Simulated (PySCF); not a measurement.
Run report: C6H14OSi, NMR shielding calculation

The run: NMR shielding calculation of C6H14OSi. Method and program: GIAO PBE0/pcSseg-1 NMR shielding, non-relativistic, gas phase (PySCF 2.14.0).

The geometry comes from this level: PBE0-D3(BJ)/def2-SVP. Figures and captions count atoms from 1; the log counts them from 0 in places.

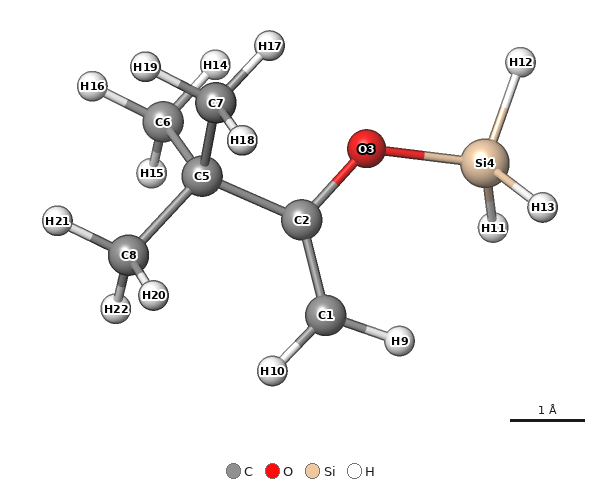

**Figure 1.** The structure as given in the input (ball-and-stick view, seen at an oblique angle; atoms are numbered from 1 in the order of the input). Bond lengths as drawn: C–C 1.34 to 1.54 Å, C–H 1.09 to 1.10 Å, C–O 1.36 Å, H–Si 1.49 Å and O–Si 1.68 Å.

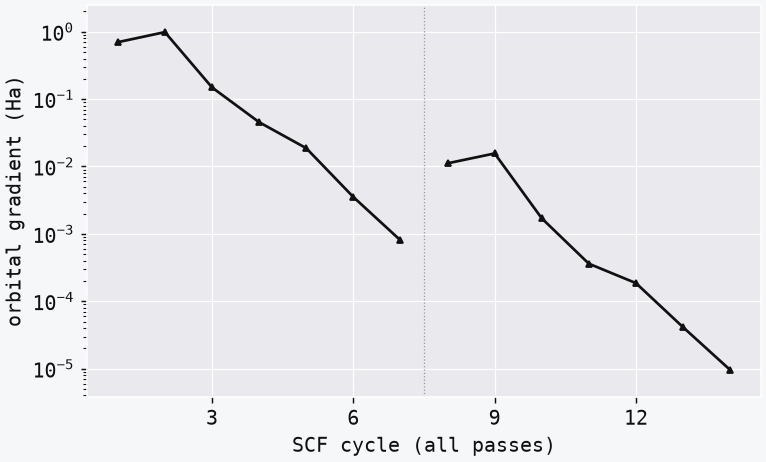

**Figure 2.** Convergence of the self-consistent field: orbital gradient against the SCF cycle. The dotted line marks the change from a coarse to the final integration grid. The first 7 cycles use a coarse grid, the final grid takes over at cycle 8, and the field converges after 14 cycles in all.

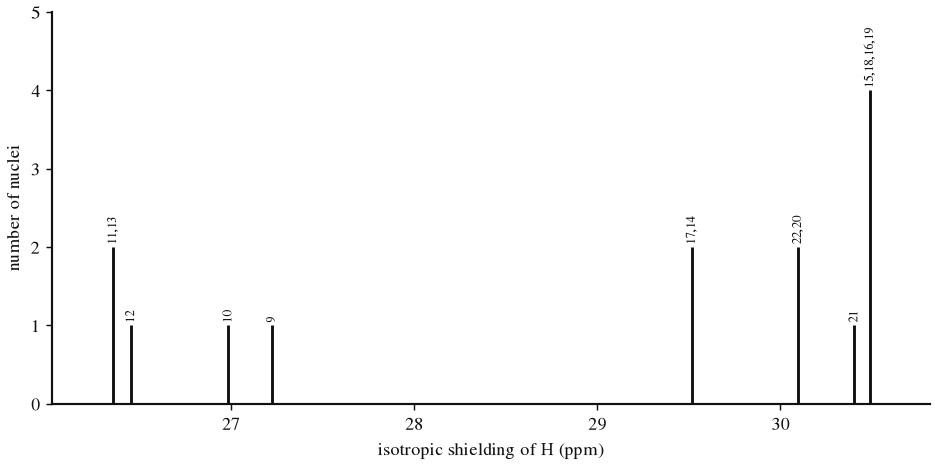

**Figure 3.** Isotropic shieldings of the hydrogen nuclei in this fixed geometry, labelled by atom number; shielding grows to the right, so chemical shift grows to the left. The least shielded is H11 (26.3 ppm), the most shielded H19 (30.5 ppm).

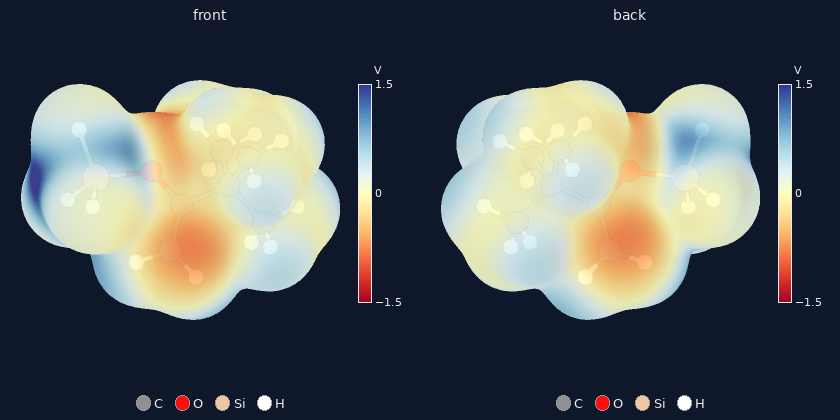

**Figure 4.** The molecular electrostatic potential painted on the density surface at 0.002 e/bohr³, seen at a tilt and from behind; the colour scale runs from red (negative) to blue (positive). Its dipole moment is 0.18 D.

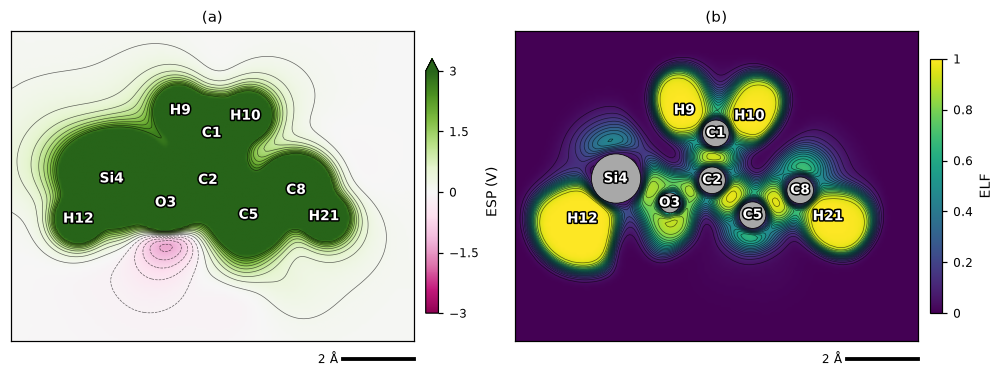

**Figure 5.** (a) electrostatic potential; (b) electron localisation function on the plane of atoms C5, C8 and H21. Grey discs, where drawn, cover atomic cores. The section cuts through C, O, Si and H sites. C–C (1.34 Å): the ELF peaks at about 0.95 between the atoms (a multiple bond by its length, whose ELF region spreads away from the axis). C–O (1.36 Å): the ELF peaks at about 0.90 between the atoms, which marks a polar covalent bond. C–C (1.52 Å): the ELF peaks at about 0.95 between the atoms (a covalent bond).

The input and output of the run follow.

**Input**
```
{"job": {"kind": "nmr", "xc": "PBE0", "basis": "pcSseg-1"}, "charge": 0, "multiplicity": 1}
C      0.468606    -2.254051    -0.792922
C      0.087272    -1.007371    -0.483543
O      0.946451    -0.078050     0.012294
Si     2.580630    -0.272899     0.345634
C     -1.312720    -0.438113    -0.626486
C     -1.250001     0.765906    -1.577141
C     -1.788849     0.025846     0.757295
C     -2.289875    -1.471402    -1.179550
H      1.501016    -2.587402    -0.659997
H     -0.239427    -2.979206    -1.188537
H      3.332423    -0.635767    -0.891890
H      3.025534     1.048853     0.859611
H      2.784858    -1.333301     1.376535
H     -0.544687     1.522357    -1.205684
H     -0.924794     0.456235    -2.582420
H     -2.243576     1.232213    -1.666481
H     -1.092298     0.759943     1.185643
H     -1.863286    -0.824741     1.452469
H     -2.782470     0.494260     0.680458
H     -2.370545    -2.348171    -0.519113
H     -3.291850    -1.024303    -1.266217
H     -1.990383    -1.817533    -2.180517
```

The first line tells a small driver script what to run in PySCF; the rest is the geometry in Å.

Launch command:
```bash
OMP_NUM_THREADS=1 python <driver script> task.json out
```

**The program's output**
```
coarse grid: 17912 points
cycle   1  E = -601.0861342176  dE =  6.590e-01  |g| = 6.984e-01  |ddm| = 4.025e+00
cycle   2  E = -600.9977768543  dE =  8.836e-02  |g| = 9.853e-01  |ddm| = 1.366e+00
cycle   3  E = -601.1834109263  dE = -1.856e-01  |g| = 1.491e-01  |ddm| = 9.169e-01
cycle   4  E = -601.1875743006  dE = -4.163e-03  |g| = 4.545e-02  |ddm| = 1.440e-01
cycle   5  E = -601.1879988228  dE = -4.245e-04  |g| = 1.870e-02  |ddm| = 5.002e-02
cycle   6  E = -601.1880826877  dE = -8.386e-05  |g| = 3.527e-03  |ddm| = 1.873e-02
cycle   7  E = -601.1880854927  dE = -2.805e-06  |g| = 8.041e-04  |ddm| = 4.122e-03
final grid: 165592 points
cycle   8  E = -601.2481921415  dE = -5.196e-05  |g| = 1.114e-02  |ddm| = 4.093e-02
cycle   9  E = -601.2481685679  dE =  2.357e-05  |g| = 1.561e-02  |ddm| = 2.184e-02
cycle  10  E = -601.2482195250  dE = -5.096e-05  |g| = 1.701e-03  |ddm| = 1.306e-02
cycle  11  E = -601.2482200895  dE = -5.645e-07  |g| = 3.610e-04  |ddm| = 1.715e-03
cycle  12  E = -601.2482201109  dE = -2.140e-08  |g| = 1.859e-04  |ddm| = 5.076e-04
cycle  13  E = -601.2482201190  dE = -8.110e-09  |g| = 4.122e-05  |ddm| = 1.822e-04
cycle  14  E = -601.2482201194  dE = -4.084e-10  |g| = 9.567e-06  |ddm| = 4.439e-05
converged SCF energy = -601.2482201194

GIAO shielding tensors (ppm)
atom      isotropic    diamagn.    paramagn.     s11        s22        s33       span
  0 C       97.065     257.574    -160.509     15.042    113.418    162.735    147.693
  1 C        6.374     253.477    -247.103   -110.992     33.386     96.729    207.722
  2 O      225.904     403.623    -177.719    130.571    235.901    311.240    180.668
  3 Si     389.203     880.392    -491.189    347.396    353.230    466.984    119.588
  4 C      146.725     243.847     -97.122    137.374    143.893    158.907     21.533
  5 C      154.772     247.803     -93.032    138.066    141.904    184.345     46.279
  6 C      154.802     248.270     -93.467    138.225    141.841    184.341     46.116
  7 C      155.525     246.693     -91.167    142.558    142.967    181.051     38.493
  8 H       27.222      32.155      -4.933     24.414     25.425     31.827      7.413
  9 H       26.984      32.674      -5.690     23.380     26.039     31.535      8.155
 10 H       26.349      29.360      -3.011     23.290     24.481     31.276      7.986
 11 H       26.453      29.403      -2.950     22.809     25.113     31.436      8.627
 12 H       26.360      29.603      -3.243     23.298     24.492     31.290      7.992
 13 H       29.517      31.252      -1.735     24.794     29.338     34.420      9.626
 14 H       30.464      30.980      -0.516     27.176     27.659     36.556      9.380
 15 H       30.512      31.350      -0.838     26.962     28.076     36.498      9.536
 16 H       29.514      31.606      -2.092     24.771     29.367     34.406      9.636
 17 H       30.467      31.460      -0.993     27.187     27.657     36.559      9.372
 18 H       30.514      31.732      -1.218     26.963     28.082     36.498      9.535
 19 H       30.096      30.565      -0.469     26.702     27.757     35.829      9.127
 20 H       30.404      29.621       0.783     26.597     28.353     36.262      9.665
 21 H       30.095      30.443      -0.348     26.717     27.736     35.832      9.116
```

**Summary**

```json
{"quantity": "outcome", "value": "converged"}
{"quantity": "total energy", "value": "−601.248220 hartree"}
{"quantity": "HOMO", "value": "−6.75 eV"}
{"quantity": "LUMO", "value": "0.37 eV"}
{"quantity": "dipole moment", "value": "0.18 D"}
{"quantity": "isotropic shielding, C", "value": "6.4 to 155.5 ppm"}
{"quantity": "isotropic shielding, O", "value": "225.9 ppm"}
{"quantity": "isotropic shielding, Si", "value": "389.2 ppm"}
{"quantity": "isotropic shielding, H", "value": "26.3 to 30.5 ppm"}
{"quantity": "hardware", "value": "1 CPU thread, shared host"}
{"quantity": "wall time", "value": "89 s"}
{"quantity": "peak memory", "value": "0.91 GiB"}
```

Hardware used: one thread of Arm Neoverse N1. The machine was shared with other jobs.
